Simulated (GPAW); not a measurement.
Consider Ge (diamond-type (Si)1-x(Ge)x, x = 1, Fd-3m).

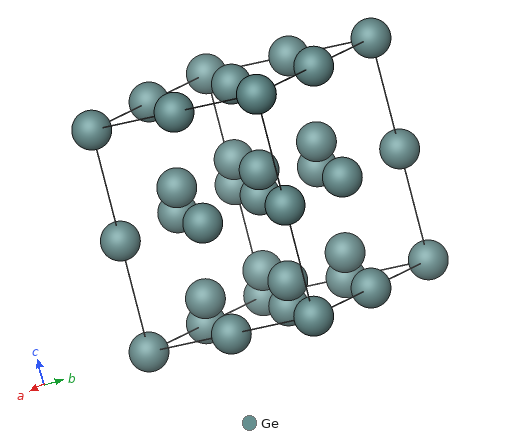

The structure (germanium teal). Some periodic images of atoms are drawn too.

```cif
data_structure
_symmetry_space_group_name_H-M 'P 1'
_symmetry_Int_Tables_number 1
_cell_length_a 8.0016
_cell_length_b 8.0016
_cell_length_c 8.0016
_cell_angle_alpha 60.000
_cell_angle_beta 60.000
_cell_angle_gamma 60.000
_cell_volume 362.26
loop_
_atom_site_label
_atom_site_type_symbol
_atom_site_fract_x
_atom_site_fract_y
_atom_site_fract_z
_atom_site_occupancy
Ge1 Ge 0.00000 0.00000 0.00000 1
Ge2 Ge 0.12500 0.12500 0.12500 1
Ge3 Ge 0.00000 0.00000 0.50000 1
Ge4 Ge 0.12500 0.12500 0.62500 1
Ge5 Ge 0.00000 0.50000 0.00000 1
Ge6 Ge 0.12500 0.62500 0.12500 1
Ge7 Ge 0.00000 0.50000 0.50000 1
Ge8 Ge 0.12500 0.62500 0.62500 1
Ge9 Ge 0.50000 0.00000 0.00000 1
Ge10 Ge 0.62500 0.12500 0.12500 1
Ge11 Ge 0.50000 0.00000 0.50000 1
Ge12 Ge 0.62500 0.12500 0.62500 1
Ge13 Ge 0.50000 0.50000 0.00000 1
Ge14 Ge 0.62500 0.62500 0.12500 1
Ge15 Ge 0.50000 0.50000 0.50000 1
Ge16 Ge 0.62500 0.62500 0.62500 1
```

Absorber: atom 1, with 4 Ge at 2.45 Å (tetrahedral). Method: GPAW, PBE, excited-electron core hole (neutral cell), 16-atom cell with 8.0 Å between holes, 4×4×4 k points, dipole transitions, Gaussian full width 1.96 eV up to 4 eV, rising linearly to 3.5 eV at 25 eV.

**Question.** What does the Ge K edge look like?

Main maxima up to 25 eV above the zero (height): 3.2 eV (1.63), 9.8 eV (1.12) and 17.4 eV (0.81). A K edge sees empty p states on the absorber. 

The Ge K spectrum (energy from the lowest empty level; intensity scaled to a mean of 1 over the first 20 eV):

| E (eV) | intensity |
| --- | --- |
| -2.0 | 0.02 |
| -0.5 | 0.46 |
| 1.0 | 1.22 |
| 2.5 | 1.50 |
| 4.0 | 1.45 |
| 5.5 | 1.09 |
| 7.0 | 1.02 |
| 8.5 | 1.05 |
| 10.0 | 1.12 |
| 11.5 | 0.99 |
| 13.0 | 0.76 |
| 14.5 | 0.62 |
| 16.0 | 0.69 |
| 17.5 | 0.81 |
| 19.0 | 0.76 |
| 20.5 | 0.80 |
| 22.0 | 0.80 |
| 23.5 | 0.83 |
| 25.0 | 0.95 |

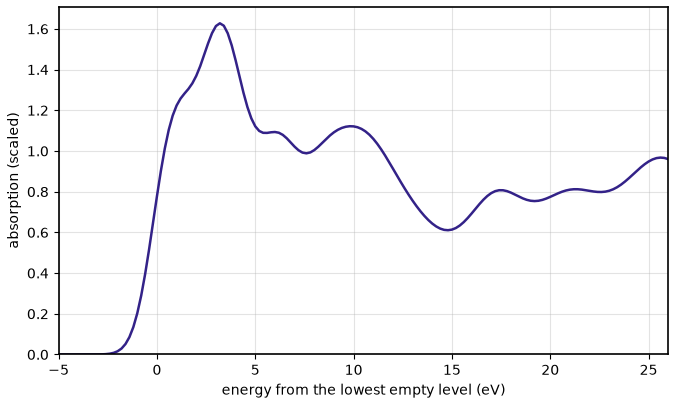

The Ge K edge.

The script folds with a Gaussian, whereas the core hole's own line is a Lorentzian, so the onset is too steep and the first peak too high. The unit cell's mesh shows no gap over 0.35 eV. That is right for a metallic compound; for a small-gap or correlated insulator it would be the fault of the functional or of the assumed magnetic order, and the hole would be screened too well.

Run times and hardware (GPAW, PBE, Ge, 16 atoms, cutoff 400 eV), all on 4 MPI ranks of Arm Neoverse V2, shared host:

| run | k-mesh | spectrum's k-mesh | empty bands | core hole | wall time |
| --- | --- | --- | --- | --- | --- |
| SCF | 4×4×4 | – | – | – | 17 s |
| core-level spectrum | 3×3×3 | 4×4×4 | 185 | XCH | 78 s |

[Banner, clock and machine lines of the logs are left out without a mark of their own.]

[Logs are printed without paths, hosts, clocks, repeated set-up lines and the standing remarks that a program may print on its own settings, such as how far it seeks lower states.]

[Hosts, paths, dates, database ids (printed as entryN), source tags and the programs' standing remarks are cut or masked in the printed files.]

[Lists of maxima count a maximum above −3 eV only where it reaches 4 % of the highest in the window and stands out from its surroundings by 2 % of it (1.5 % where it reaches 55 %); shoulders and weaker maxima are passed over, and of the rest the first, up to two pre-edge ones and the few strongest are named.]
